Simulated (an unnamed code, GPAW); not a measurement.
# Li chain with an H atom bridging one bond: current against bias, fitted and tested on a withheld row

System: Li chain with an H atom bridging one bond, 12 Li and 1 H in the cell. Cell as run: a = 9.000, b = 9.000, c = 35.600 Å, angles 90.0, 90.0, 90.0°, 13 atoms.

Method: unnamed-code plane waves; relaxation of the junction with the lead ends held; PAW set soft_1; GPAW LCAO, PAW setups; Landauer transmission from Green's functions with principal layers (ASE), zero bias (GPAW 26.7.0). Settings shared by all rows: DZP basis, PBE, grid spacing 0.2 Å, smearing width 0.1 eV, energies (-2, 2, 0.025) eV, broadening 0.0001 eV, 1×1×2 SCF mesh, 13 k-points along the leads, period 8.85 Å, temperature 300 K. The run had no spin polarisation, so a magnetic state, which chains and small molecules with open shells often have, wasn't tested. The currents use the zero-bias T(E) throughout, which holds only while the bias is small against the distance to the nearest feature.

Current through one cell, from the zero-bias transmission. not self-consistent under bias; the bias window is split evenly.

Results; the value marked ? is withheld:

```
bias (V)  current (μA)
     0.1         0.161
     0.2         0.322
     0.5         0.794
       1         1.508
     1.5             ?
       2         2.968
```

**Question.** Choose a law, fit it, and give the withheld current (bias = 1.5 V).

**Law.** With a transmission fixed at zero bias and a window split evenly, the current is odd in the bias: the first term is the conductance and the next ones follow the change of the transmission across the window. In symbols, I = c1 V + c3 V³ + c5 V⁵, with current in μA.

**Fit.** Least squares on 5 rows gives c1 = 1.61936, c3 = -0.13708 and c5 = 0.025809.

| bias (V) | computed | fit | computed − fit |
| --- | --- | --- | --- |
| 0.1 | 0.161 | 0.1618 | -0.0008 |
| 0.2 | 0.322 | 0.3228 | -0.0008 |
| 0.5 | 0.794 | 0.7934 | 0.0006 |
| 1 | 1.508 | 1.5081 | -0.0001 |
| 2 | 2.968 | 2.9680 | 0.0000 |

In this fit the linear term is a conductance of 0.0209 G₀ (G₀ = 77.48 μS).

**Prediction.** At bias = 1.5 V the law predicts 2.1624 μA. The computed value is 2.209 μA, 0.0466 above the prediction (2.2 % of it). The row lies between fitted rows, so this is an interpolation. The miss is 80 times the rms residual of the fit, 0.0006.

So the prediction fails: the law follows the fitted rows but not this one.

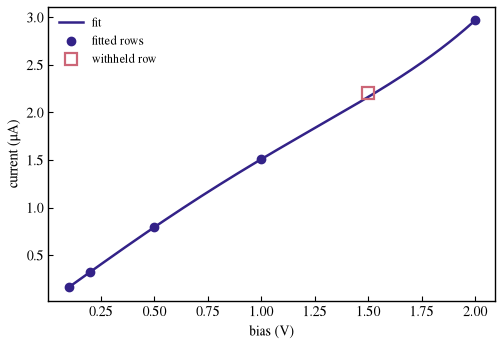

The rows, the fitted law and the withheld row.

Cost of the run (GPAW, transmission, PBE, LCAO, Li12H, 13 atoms, k-mesh 1×1×2, basis dzp, transverse mesh 1×1): 82 s of wall time on 1 thread of Intel Xeon Platinum 8559C (Emerald Rapids), shared host.

[Logs are printed without paths, hosts, clocks, repeated set-up lines and the standing remarks that a program may print on its own settings, such as how far it seeks lower states.]

[Hosts, paths, dates, database ids (printed as entryN), source tags and the programs' standing remarks are cut or masked in the printed files.]
